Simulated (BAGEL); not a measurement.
# SiS (SMILES [Si-]#[S+]): a first try and a second

Aim: a single-point energy of SiS at NEVPT2(10,8)/6-31G (density fitting with svp-jkfit, 4 states averaged).

Program for the calculation: BAGEL 1.2.2.

6 further runs of the same task are left out: 1 that didn't finish, 5 set aside as unsound or not needed.

## 1. The structure to begin with

SiS has 2 atoms, charge 0, and is taken as a singlet. SMILES: `[Si-]#[S+]`. Geometry: the measured bond length.

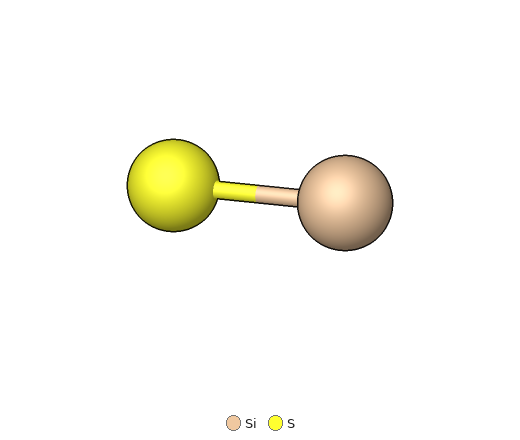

The structure, seen from a chosen angle (silicon light orange, sulfur yellow).

## 2. First attempt

calc.json reads:

```json
{ "bagel" : [

{
  "title" : "molecule",
  "basis" : "6-31g",
  "df_basis" : "svp-jkfit",
  "angstrom" : true,
  "geometry" : [
    { "atom" : "Si", "xyz" : [       0.000000,       0.000000,       0.000000 ] },
    { "atom" : "Hh", "xyz" : [       0.000000,       0.000000,       1.929321 ] }
  ]
},

{
  "title" : "hf"
},

{
  "title" : "casscf",
  "nstate" : 4,
  "nact" : 8,
  "nclosed" : 10,
  "nspin" : 0,
  "maxiter" : 200,
  "natocc" : true
},

{
  "title" : "nevpt2",
  "nstate" : 4,
  "nact" : 8,
  "nclosed" : 10,
  "nspin" : 0,
  "maxiter" : 200,
  "natocc" : true,
  "ncore" : 10,
  "istate" : 0
}

]}
```

Run with:

```
$ BAGEL_NUM_THREADS=1 BAGEL calc.json > calc.out
```

Output:

```text
* using 1 threads per process

  ===============================================================
  ===============================================================

  ERROR: EXCEPTION RAISED:  Unknown Atom number in a basis set file. Requested: hh
```

Run time: 0.16 s. Hardware: 1 thread of Arm Neoverse V2, shared host.

## 3. What went wrong

The input was rejected.

The log says `ERROR: EXCEPTION RAISED:  Unknown Atom number in a basis set file. Requested: hh`. The fault: the input names an element that the program doesn't know.

## 4. Second attempt

input.json reads:

```json
{ "bagel" : [

{
  "title" : "molecule",
  "basis" : "6-31g",
  "df_basis" : "svp-jkfit",
  "angstrom" : true,
  "geometry" : [
    { "atom" : "Si", "xyz" : [       0.000000,       0.000000,       0.000000 ] },
    { "atom" : "S", "xyz" : [       0.000000,       0.000000,       1.929321 ] }
  ]
},

{ "title" : "hf", "charge" : 0 },

{
  "title" : "nevpt2",
  "nstate" : 4,
  "nact" : 8,
  "nclosed" : 10,
  "charge" : 0,
  "maxiter" : 200,
  "natocc" : true,
  "ncore" : 10,
  "istate" : 0
}

]}
```

Run with:

```
$ BAGEL_NUM_THREADS=1 BAGEL input.json > input.out
```

Output:

```text
* using 1 threads per process

  ===============================================================
  ===============================================================

  *** Geometry ***

  { "atom" : "Si", "xyz" : [      0.000000,      0.000000,      0.000000 ] },
  { "atom" : "S", "xyz" : [      0.000000,      0.000000,      3.645888 ] },

  Number of auxiliary basis functions:      256

  Since a DF basis is specified, we compute 2- and 3-index integrals:
    o Being stored without compression. Storage requirement is 0.001 GB

  Number of basis functions:       26
  Number of electrons      :       30

    * METHOD: MOLECULE                             0.04

  *** RHF ***

  === Nuclear Repulsion ===
    61.4390737415

      * DIIS with orbital gradients will be used.

  === RHF iteration (6-31g) ===
      0       -686.28476195          0.02423575           0.00
      1       -686.30073100          0.02751087           0.00
      2       -686.37836011          0.00139030           0.00
[... 6 lines of this table left out ...]
      9       -686.37882539          0.00000001           0.00
    * SCF iteration converged.

    * Permanent dipole moment:
           (    0.000000,    -0.000000,     1.139804) a.u.

    * METHOD: HF                                   0.07

[... 19 lines left out ...]
    * Second-order optimization converged. *
[... 14 lines left out ...]
     * ci vector, state   0, <S^2> = 0.0000
[... 12 lines left out ...]
     * ci vector, state   1, <S^2> = 0.0000
[... 13 lines left out ...]
     * ci vector, state   2, <S^2> = 0.0000
       222b2a..    -0.4835641532
       222a2b..    -0.4835641532
       2222b.a.    -0.4835641506
       2222a.b.    -0.4835641506
       22.22ab.    -0.0669067465
       22.22ba.    -0.0669067465
       22.b2a2.     0.0649227618
       22.a2b2.     0.0649227618
       22.2b2a.    -0.0649227614
       22.2a2b.    -0.0649227614

     * ci vector, state   3, <S^2> = -0.0000
       2222b.a.    -0.4844075171
       2222a.b.    -0.4844075171
       222a2b..     0.4844075145
       222b2a..     0.4844075145
       22.2b2a.    -0.0670760235
       22.2a2b.    -0.0670760235
       22.a2b2.    -0.0670760231
       22.b2a2.    -0.0670760231
       2222ba..     0.0588392435
       2222ab..     0.0588392435
       222b2.a.     0.0588392428
       222a2.b.     0.0588392428

  === DF-NEVPT2 calculation ===

    * 3-index integral transformation done
    * assembly done

      NEVPT2 state 0 correlation energy:   -0.0339957486      0.00

          (+0)      0.0000000000
          (+0)'     0.0000000000
          (+1)      0.0000000000
          (+1)'     0.0000000000
          (+2)      0.0000000000
          (-1)      0.0000000000
          (-1)'    -0.0183206083
          (-2)     -0.0156751403

      NEVPT2 state 0 total energy:       -686.4872874350

    * METHOD: NEVPT2                               6.44

  ===============================================================
```

It took 6.9 s on 1 thread of Arm Neoverse V2, shared host; peak memory 0.51 GiB.

## 5. Results

At NEVPT2(10,8)/6-31G (density fitting with svp-jkfit, 4 states averaged):

```
        quantity          value
energy of root 0  -686.48729 Eh
```
